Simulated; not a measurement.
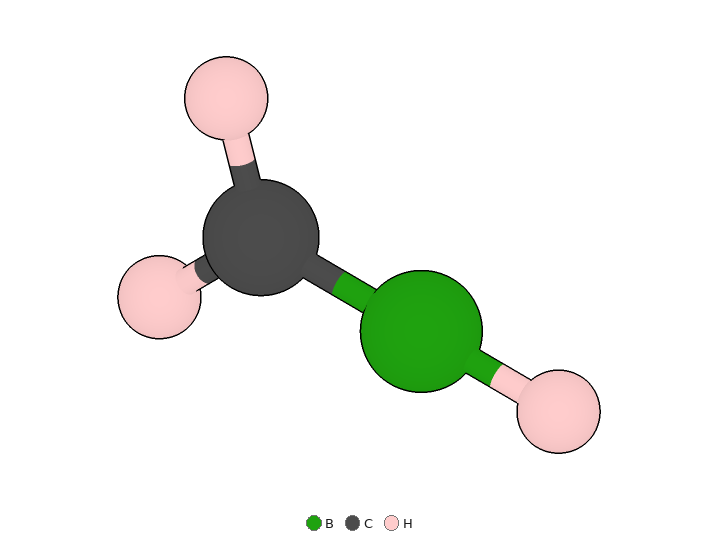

A ball-and-stick model of a molecule. Every bond is drawn as one stick, whatever its order.

> What is the molecular formula?

CH3B, 5 atoms: 1 carbon, 3 hydrogen and 1 boron.

> What is the point group of this geometry?

C2v.

> Name functional groups in it.

Among them: B–H bond.

> Give a SMILES string for it.

B=C

> How many atoms are distinct by symmetry?

4: 1 B, 1 C, 1 H, 2 H.

The parts below concern this one geometry. Atoms keep their numbers from picture to picture. The computed structure is the end point of a PBE0-D4/def2-TZVP optimisation. No frequency run is at hand to confirm it as a minimum.

## Geometry

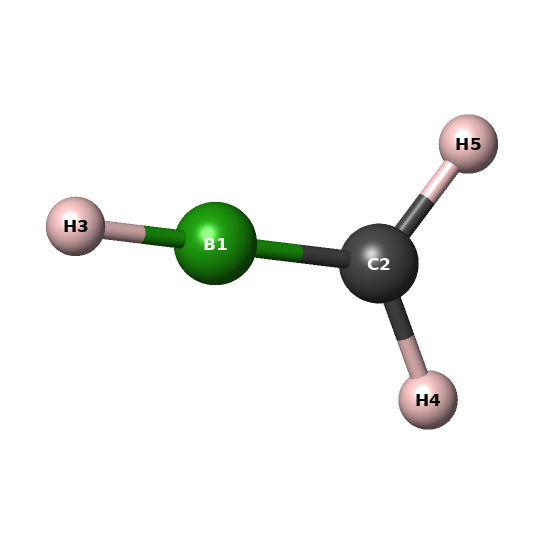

Numbered structure. No frequency run is at hand to confirm it as a minimum.

Estimate the angles C2–B1–H3, B1–C2–H4, H4–C2–H5.

```
   angle  degrees
C2–B1–H3    180.0
B1–C2–H4    122.5
H4–C2–H5    115.0
```

## Charges

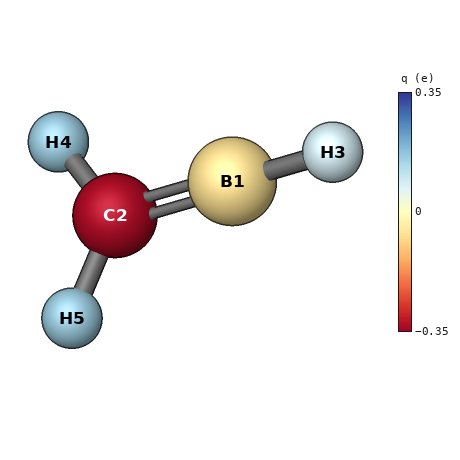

Atoms are coloured by their Mulliken charges. No frequency run is at hand to confirm it as a minimum. Method: RKS PBE0-D4/def2-TZVP.

> Which atom carries the highest charge (most positive or least negative)?

H4, H5 (0.16 e).

> And the lowest?

C2 (−0.33 e).

Give the Mulliken charges atom by atom.

| atom | value (e) |
| --- | --- |
| B1 | −0.07 |
| C2 | −0.33 |
| H3 | 0.08 |
| H4 | 0.16 |
| H5 | 0.16 |

## Electronic properties

No frequency run is at hand to confirm it as a minimum. Properties computed with RKS PBE0-D4/def2-TZVPP.

Computed properties:

- HOMO energy (Kohn–Sham orbital): −6.74 eV
- LUMO energy (Kohn–Sham orbital): −1.45 eV
- HOMO–LUMO gap: 5.29 eV

## Dipole moment

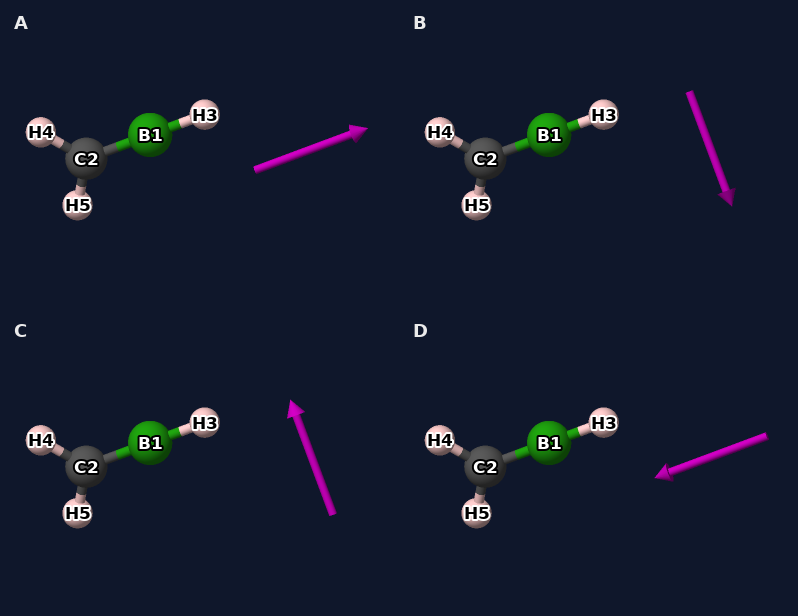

The same molecule four times, each with an arrow. No frequency run is at hand to confirm it as a minimum. Level of theory: RKS PBE0-D4/def2-TZVP.

> Which arrow points along the dipole moment, from the negative to the positive end?

A. The dipole moment is 0.58 D; it points from the side of H4, H5 to the side of H3 (the outermost atoms at the two ends).

Mulliken values depend strongly on the basis set and can even reverse the polarity of a bond.

Wall times with 5 atoms in the input: PBE0-D4/def2-TZVPP, 0.45 s; PBE0-D4/def2-TZVP relaxation, 3.3 s. They ran on 2 threads of Arm Neoverse V2. Launch command: `dft run in.yaml --threads 2 --pin off --events-out ev --progress --plain --max-ram 4352MiB`. This isn't a like-for-like benchmark. The hosts were shared with other jobs. The program was a development build.
